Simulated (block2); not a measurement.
# AlH2S (SMILES [AlH][SH]) at DMRG/ANO-RCC-MB

What is the vertical ionisation energy of AlH2S at DMRG/ANO-RCC-MB? The job is set up through a Python script.

The calculation is run with block2 0.5.4.

3 further runs of the same task are left out: 3 set aside as unsound or not needed.

### 1 Starting point

AlH2S: 4 atoms, total charge 0, spin state doublet. As SMILES, `[AlH][SH]`. The shape comes from GFN2-xTB, which is rough for such elements, and wasn't checked as a minimum.

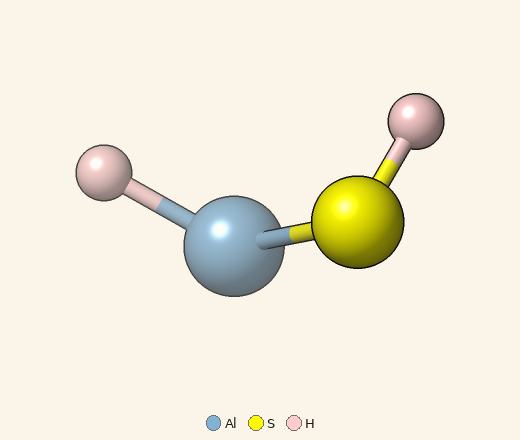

The structure, seen from a chosen angle (aluminium light blue, sulfur yellow, hydrogen pink).

### 2 A single-point energy at DMRG/ANO-RCC-MB

block2_dmrg.py

```python
import numpy as np
from pyscf import cc, dft, gto, lo, mcscf, mp, scf
from pyblock2._pyscf.ao2mo import integrals as itg
from pyblock2.driver.core import DMRGDriver, SymmetryTypes

mol = gto.M(atom="""
Al     0.020450    -1.017690    -0.287090
S      0.929090     0.997900    -0.109060
H     -0.780810    -1.587390     0.940650
H     -0.168730     1.607180    -0.544510
""", basis="ano-rcc-mb", charge=0, spin=1, verbose=4, max_memory=2000)
print("nao = %d" % (mol.nao))
mf = scf.ROHF(mol)
mf.conv_tol = 1e-10
mf.max_cycle = 200
mf.kernel()
if not mf.converged:
    mf = mf.newton().run(mf.mo_coeff, mf.mo_occ)
print("reference energy = %.10f" % (mf.e_tot))
# MP2, CCSD and CCSD(T) with the same frozen core
ref = scf.UHF(mol).run(mf.make_rdm1(), conv_tol=1e-10)
pt = mp.MP2(ref, frozen=10).run()
mycc = cc.CCSD(ref, frozen=10)
mycc.max_cycle = 150
mycc.kernel()
print("MP2 total energy = %.10f" % (pt.e_tot))
if mycc.converged:
    print(f"CCSD total energy = {mycc.e_tot:.10f}")
    print("E(CCSD(T)) = %.10f" % (mycc.e_tot + mycc.ccsd_t()))
# a few density functionals on the same geometry and basis
ks = dft.UKS(mol, xc="b3lyp").set(conv_tol=1e-9, verbose=3).run(mf.make_rdm1())
if ks.converged:
    print(f"E(B3LYP) = {ks.e_tot:.8f}")
ks = dft.UKS(mol, xc="lda,vwn5").set(conv_tol=1e-9, verbose=3).run(mf.make_rdm1())
if ks.converged:
    print(f"E(SVWN5) = {ks.e_tot:.8f}")
ks = dft.UKS(mol, xc="camb3lyp").set(conv_tol=1e-9, verbose=3).run(mf.make_rdm1())
if ks.converged:
    print("E(CAM-B3LYP) = %.8f" % (ks.e_tot))
# split localisation
mo = mf.mo_coeff.copy()
for a, b in ((10, 15), (16, 20)):
    if b - a > 1:
        mo[:, a:b] = lo.Boys(mol, mo[:, a:b]).kernel()
mf.mo_coeff = mo
ncas, n_elec, spin, ecore, h1e, g2e, orb_sym = itg.get_rhf_integrals(mf, ncore=10, ncas=10, pg_symm=False, g2e_symm=1)
drv = DMRGDriver(scratch="./tmp", symm_type=SymmetryTypes.SU2, stack_mem=1500 << 20, n_threads=1)
# order the orbitals along the chain
idx = drv.orbital_reordering(h1e, g2e, method="gaopt")
print("orbital order:", idx.tolist())
h1e = h1e[np.ix_(idx, idx)]
g2e = g2e[np.ix_(idx, idx, idx, idx)]
orb_sym = np.array(orb_sym)[idx]
drv.initialize_system(n_sites=ncas, n_elec=n_elec, spin=spin, orb_sym=orb_sym)
mpo = drv.get_qc_mpo(h1e=h1e, g2e=g2e, ecore=ecore, iprint=0)
occs = np.array([1.9] * 5 + [1.0] * 1 + [0.1] * 4)[idx]
mps = drv.get_random_mps(tag="GS", bond_dim=25, nroots=1, occs=occs)
bond_dims = [25] * 4 + [50] * 3 + [100] * 3
noises = [0.0001] * 4 + [0.0001] * 3 + [1e-05] * 3 + [0]
thrds = [1e-09] * 10
e = drv.dmrg(mpo, mps, n_sweeps=16, tol=1e-06, bond_dims=bond_dims, noises=noises, thrds=thrds, iprint=2)
ms, dws, es = drv.get_dmrg_results()
print("DW = %.3e" % (dws[-1]))
print(f"E(final) = {e:.10f}")
dm1 = drv.get_1pdm(mps)
print("natural occupations =", np.round(np.linalg.eigvalsh(dm1)[::-1], 5).tolist())
c_act = mf.mo_coeff[:, 10:20][:, idx]
dm_ao = c_act @ dm1 @ c_act.T + 2 * mf.mo_coeff[:, :10] @ mf.mo_coeff[:, :10].T
print("dipole moment (debye) =", np.round(scf.hf.dip_moment(mol, dm_ao, verbose=0), 4).tolist())
print(f"max block entropy = {max(drv.get_bipartite_entanglement(mps)):.4f}")
csf, coef = drv.get_csf_coefficients(mps, cutoff=0.05, iprint=1)
print("leading coefficient squared = %.4f" % (np.max(np.abs(coef)) ** 2))
# exact diagonalisation in the same space
ci = mcscf.CASCI(mf, 10, (6, 5))
ci.fix_spin_(ss=0.75)
ci.fcisolver.conv_tol = 1e-10
ci.fcisolver.max_cycle = 200
ci.kernel()
print(f"E(FCI) = {ci.e_tot:.10f}")
```

Run with:

```
python block2_dmrg.py
```

Standard output:

```text
[INPUT] verbose = 4
[INPUT] num. atoms = 4
[INPUT] num. electrons = 31
[INPUT] charge = 0
[INPUT] spin (= nelec alpha-beta = 2S) = 1
[INPUT] symmetry False subgroup None
[INPUT] Mole.unit = angstrom
[INPUT] Symbol           X                Y                Z      unit          X                Y                Z       unit  Magmom
[INPUT]  1 Al     0.020450000000  -1.017690000000  -0.287090000000 AA    0.038644899247  -1.923155379709  -0.542521473101 Bohr   0.0
[INPUT]  2 S      0.929090000000   0.997900000000  -0.109060000000 AA    1.755725645072   1.885757699703  -0.206093531145 Bohr   0.0
[INPUT]  3 H     -0.780810000000  -1.587390000000   0.940650000000 AA   -1.475517055322  -2.999732352873   1.777570879072 Bohr   0.0
[INPUT]  4 H     -0.168730000000   1.607180000000  -0.544510000000 AA   -0.318853488998   3.037130032878  -1.028974772087 Bohr   0.0

[... 51 lines left out ...]
reference energy = -640.1455108122
[... 230 lines left out ...]
 <-- Site =    4-   5 .. Mmps =   25 Ndav =   8 E =   -640.1962519062 Error = 3.08e-05 FLOPS = 1.06e+09 Tdav = 0.02 T = 0.11
[... 39 lines left out ...]
 <-- Site =    0-   1 .. Mmps =   25 Ndav =   1 E =   -640.1979188867 Error = 3.65e-19 FLOPS = 5.81e+07 Tdav = 0.00 T = 0.01
[... 48 lines left out ...]
 --> Site =    3-   4 .. Mmps =   50 Ndav =   6 E =   -640.1984082902 Error = 1.25e-05 FLOPS = 2.45e+09 Tdav = 0.03 T = 0.11
[... 39 lines left out ...]
 --> Site =    7-   8 .. Mmps =   78 Ndav =   1 E =   -640.1984508921 Error = 1.57e-20 FLOPS = 5.82e+08 Tdav = 0.00 T = 0.05
[... 31 lines left out ...]
 --> Site =    3-   4 .. Mmps =  100 Ndav =   3 E =   -640.1984525508 Error = 6.60e-07 FLOPS = 3.86e+09 Tdav = 0.04 T = 0.16
 --> Site =    4-   5 .. Mmps =  100 Ndav =   3 E =   -640.1984540096 Error = 1.29e-06 FLOPS = 5.86e+09 Tdav = 0.07 T = 0.45
 --> Site =    5-   6 .. Mmps =  100 Ndav =   2 E =   -640.1984512337 Error = 5.79e-09 FLOPS = 2.96e+09 Tdav = 0.02 T = 0.32
 --> Site =    6-   7 .. Mmps =   56 Ndav =   1 E =   -640.1984512089 Error = 6.31e-20 FLOPS = 1.35e+09 Tdav = 0.00 T = 0.08
 --> Site =    7-   8 .. Mmps =   23 Ndav =   1 E =   -640.1984512089 Error = 1.95e-20 FLOPS = 3.68e+08 Tdav = 0.00 T = 0.04
 --> Site =    8-   9 .. Mmps =    9 Ndav =   1 E =   -640.1984512089 Error = 1.55e-21 FLOPS = 4.87e+07 Tdav = 0.00 T = 0.01
[... 16 lines left out ...]
Sum of weights of included CSF =    0.964890311094937
[... 1 line left out ...]
CSF          0 200-022220  =    0.969141573543409
CSF          1 200-022202  =   -0.095451950247049
CSF          2 020-022220  =   -0.089015705603831
CSF          3 200-202220  =   -0.054899693311557
CSF          4 0-02022220  =    0.053735365953685
CSF          5 -020022220  =    0.052140051733278
leading coefficient squared = 0.9392

******** <class 'pyscf.mcscf.casci.CASCI'> ********
CAS (6e+5e, 10o), ncore = 10, nvir = 0
natorb = False
canonicalization = True
sorting_mo_energy = False
max_memory 2000 MB (current use 335 MB)
******** <class 'pyscf.fci.addons.SpinPenaltyFCISolver'> ********
max. cycles = 200
conv_tol = 1e-10
davidson only = True
linear dependence = 1e-12
level shift = 0.001
max iter space = 12
max_memory 2000 MB
nroots = 1
pspace_size = 400
spin = None
Density matrix diagonal elements [1.97479677 1.96261115 1.9899036  1.97756075 1.9890913  1.0031435
 0.01931857 0.02497169 0.02893241 0.02967027]
CASCI converged
CASCI E = -640.198455854864  E(CI) = -22.4309320276058  S^2 = 0.7500000
E(FCI) = -640.1984558549
```

It took 45 s on 1 thread of Intel Xeon at 2.50GHz (Skylake/Cascade Lake), shared host; peak memory 0.31 GiB.

### 3 The singlet cation: a single-point energy at DMRG/ANO-RCC-MB

run_dmrg.py

```python
import numpy as np
from pyscf import cc, dft, gto, lo, mcscf, mp, scf
from pyblock2._pyscf.ao2mo import integrals as itg
from pyblock2.driver.core import DMRGDriver, SymmetryTypes

mol = gto.M(atom="""
Al
S 1 2.21809
H 1 1.57287 2 118.37053
H 2 1.328927 1 92.97553 3 -88.45659
""", basis="ano-rcc-mb", charge=1, spin=0, verbose=4, max_memory=2000)
print("nao                      = %d" % (mol.nao))
mf = scf.RHF(mol)
mf.conv_tol = 1e-10
mf.max_cycle = 200
mf.kernel()
if not mf.converged:
    mf = mf.newton().run(mf.mo_coeff, mf.mo_occ)
print("E(SCF)                   = %.10f" % (mf.e_tot))
# single-reference ladder for comparison
ref = mf
pt = mp.MP2(ref, frozen=10).run()
mycc = cc.CCSD(ref, frozen=10)
mycc.max_cycle = 150
mycc.kernel()
print("MP2 total energy         = %.10f" % (pt.e_tot))
if mycc.converged:
    print("E(CCSD)                  = %.10f" % (mycc.e_tot))
    print(f"CCSD(T) total energy     = {mycc.e_tot + mycc.ccsd_t():.10f}")
    print(f"T1                       = {mycc.get_t1_diagnostic():.4f}")
# a few density functionals on the same geometry and basis
ks = dft.RKS(mol, xc="b3lyp").set(conv_tol=1e-9, verbose=3).run()
if ks.converged:
    print(f"E(B3LYP)                 = {ks.e_tot:.8f}")
ks = dft.RKS(mol, xc="lda,vwn5").set(conv_tol=1e-9, verbose=3).run()
if ks.converged:
    print("E(SVWN5)                 = %.8f" % (ks.e_tot))
ks = dft.RKS(mol, xc="camb3lyp").set(conv_tol=1e-9, verbose=3).run()
if ks.converged:
    print(f"E(CAM-B3LYP)             = {ks.e_tot:.8f}")
# localise doubly occupied and virtual orbitals apart
mo = mf.mo_coeff.copy()
for a, b in ((10, 15), (15, 20)):
    if b - a > 1:
        mo[:, a:b] = lo.Boys(mol, mo[:, a:b]).kernel()
mf.mo_coeff = mo
ncas, n_elec, spin, ecore, h1e, g2e, orb_sym = itg.get_rhf_integrals(mf, ncore=10, ncas=10, pg_symm=False, g2e_symm=1)
dmrg = DMRGDriver(scratch="./tmp", symm_type=SymmetryTypes.SU2, stack_mem=1500 << 20, n_threads=1)
# orbital ordering
idx = dmrg.orbital_reordering(h1e, g2e, method="fiedler")
print("orbital order:", idx.tolist())
h1e = h1e[np.ix_(idx, idx)]
g2e = g2e[np.ix_(idx, idx, idx, idx)]
orb_sym = np.array(orb_sym)[idx]
dmrg.initialize_system(n_sites=ncas, n_elec=n_elec, spin=spin, orb_sym=orb_sym)
mpo = dmrg.get_qc_mpo(h1e=h1e, g2e=g2e, ecore=ecore, iprint=0)
occs = np.array([1.8] * 5 + [0.2] * 5)[idx]
psi = dmrg.get_random_mps(tag="GS", bond_dim=25, nroots=1, occs=occs)
bond_dims = [25] * 3 + [50] * 4 + [75] * 2 + [100] * 4
noises = [0.001] * 3 + [0.0001] * 4 + [0.0001] * 2 + [1e-05] * 4 + [0]
thrds = [1e-09] * 13
e = dmrg.dmrg(mpo, psi, n_sweeps=19, tol=1e-06, bond_dims=bond_dims, noises=noises, thrds=thrds, iprint=2)
ms, dws, es = dmrg.get_dmrg_results()
print("DW                       = %.3e" % (dws[-1]))
print("final energy             = %.10f" % (e))
dm1 = dmrg.get_1pdm(psi)
print("occupation numbers       =", np.round(np.linalg.eigvalsh(dm1)[::-1], 5).tolist())
c_act = mf.mo_coeff[:, 10:20][:, idx]
dm_ao = c_act @ dm1 @ c_act.T + 2 * mf.mo_coeff[:, :10] @ mf.mo_coeff[:, :10].T
print("dipole / D               =", np.round(scf.hf.dip_moment(mol, dm_ao, verbose=0), 4).tolist())
print(f"largest bipartite entropy = {max(dmrg.get_bipartite_entanglement(psi)):.4f}")
# exact diagonalisation in the same space
ci = mcscf.CASCI(mf, 10, (5, 5))
ci.fix_spin_(ss=0)
ci.fcisolver.conv_tol = 1e-10
ci.fcisolver.max_cycle = 200
ci.kernel()
print("exact diagonalisation    = %.10f" % (ci.e_tot))
```

Run with:

```
python run_dmrg.py
```

Standard output:

```text
[INPUT] verbose = 4
[INPUT] num. atoms = 4
[INPUT] num. electrons = 30
[INPUT] charge = 1
[INPUT] spin (= nelec alpha-beta = 2S) = 0
[INPUT] symmetry False subgroup None
[INPUT] Mole.unit = angstrom
[INPUT] Symbol           X                Y                Z      unit          X                Y                Z       unit  Magmom
[INPUT]  1 Al     0.000000000000   0.000000000000   0.000000000000 AA    0.000000000000   0.000000000000   0.000000000000 Bohr   0.0
[INPUT]  2 S      2.218090000000   0.000000000000   0.000000000000 AA    4.191582619637   0.000000000000   0.000000000000 Bohr   0.0
[INPUT]  3 H     -0.747383312133   0.000000000000   1.383957449362 AA   -1.412349770002   0.000000000000   2.615300547346 Bohr   0.0
[INPUT]  4 H      2.287073875927   1.326653856696   0.035745499096 AA    4.321943252150   2.507012451253   0.067549203477 Bohr   0.0

[... 224 lines left out ...]
 <-- Site =    0-   1 .. Mmps =   18 Ndav =   1 E =   -639.9137792091 Error = 3.11e-21 FLOPS = 4.35e+07 Tdav = 0.00 T = 0.01
[... 53 lines left out ...]
 --> Site =    8-   9 .. Mmps =   17 Ndav =   1 E =   -639.9169852408 Error = 3.56e-21 FLOPS = 1.63e+08 Tdav = 0.00 T = 0.02
[... 53 lines left out ...]
 <-- Site =    0-   1 .. Mmps =   19 Ndav =   1 E =   -639.9170950684 Error = 2.02e-21 FLOPS = 1.70e+08 Tdav = 0.00 T = 0.05
[... 53 lines left out ...]
 --> Site =    8-   9 .. Mmps =   18 Ndav =   1 E =   -639.9171195664 Error = 8.60e-21 FLOPS = 3.06e+08 Tdav = 0.00 T = 0.02
[... 48 lines left out ...]
 <-- Site =    5-   6 .. Mmps =  100 Ndav =   2 E =   -639.9171199476 Error = 5.55e-08 FLOPS = 3.08e+09 Tdav = 0.02 T = 0.33
 <-- Site =    4-   5 .. Mmps =  100 Ndav =   3 E =   -639.9171246044 Error = 1.86e-06 FLOPS = 5.93e+09 Tdav = 0.07 T = 0.44
 <-- Site =    3-   4 .. Mmps =  100 Ndav =   2 E =   -639.9171203127 Error = 7.43e-08 FLOPS = 2.42e+09 Tdav = 0.02 T = 0.14
 <-- Site =    2-   3 .. Mmps =   55 Ndav =   1 E =   -639.9171200613 Error = 6.75e-20 FLOPS = 1.21e+09 Tdav = 0.00 T = 0.09
 <-- Site =    1-   2 .. Mmps =   21 Ndav =   1 E =   -639.9171200613 Error = 2.47e-20 FLOPS = 4.22e+08 Tdav = 0.00 T = 0.04
 <-- Site =    0-   1 .. Mmps =    7 Ndav =   1 E =   -639.9171200613 Error = 1.02e-20 FLOPS = 3.95e+07 Tdav = 0.00 T = 0.01
[... 8 lines left out ...]
DW                       = 1.855e-06
final energy             = -639.9171246044
occupation numbers       = [1.99558, 1.98291, 1.96989, 1.94186, 1.91595, 0.10227, 0.02945, 0.02749, 0.02262, 0.01197]
dipole / D               = [0.8117, 1.1287, -0.8196]
largest bipartite entropy = 0.4200

******** <class 'pyscf.mcscf.casci.CASCI'> ********
CAS (5e+5e, 10o), ncore = 10, nvir = 0
natorb = False
canonicalization = True
sorting_mo_energy = False
max_memory 2000 MB (current use 329 MB)
******** <class 'pyscf.fci.addons.SpinPenaltyFCISolver'> ********
max. cycles = 200
conv_tol = 1e-10
davidson only = True
linear dependence = 1e-12
level shift = 0.001
max iter space = 12
max_memory 2000 MB
nroots = 1
pspace_size = 400
spin = None
Density matrix diagonal elements [1.97395378 1.94238154 1.98381205 1.93445686 1.95376248 0.050173
 0.01336809 0.06727261 0.02875416 0.05206542]
CASCI converged
CASCI E = -639.917125633668  E(CI) = -22.1487816321136  S^2 = 0.0000000
exact diagonalisation    = -639.9171256337
```

Run time: 42 s. Hardware: 1 thread of Intel Xeon at 2.50GHz (Skylake/Cascade Lake), shared host; peak memory 0.31 GiB.

### 4 Outcome

Level: DMRG/ANO-RCC-MB, 10 core orbitals frozen.

| quantity | value |
| --- | --- |
| run 1, DMRG/ANO-RCC-MB: total energy | -640.19845 Eh |
| run 1, DMRG/ANO-RCC-MB: dipole moment (of the density that the program reports) | 2.05 D |
| singlet cation: total energy | -639.91712 Eh |
| singlet cation: T1 diagnostic of the CCSD step | 0.037 |
| vertical ionisation energy (to the singlet cation) | 7.655 eV |

What this shows: The vertical ionisation energy comes to 7.66 eV (177 kcal/mol). Only the singlet of the ionised species was computed; a triplet could lie lower. In a minimal basis such a difference can be off by several eV, whatever the method. The basis (run 1, DMRG/ANO-RCC-MB) was made for a relativistic Hamiltonian, but the run is non-relativistic. The T1 diagnostic (singlet cation) of 0.037 is above the customary mark for such species, so a single reference may not serve. The basis (singlet cation) was made for a relativistic Hamiltonian, but the run is non-relativistic.
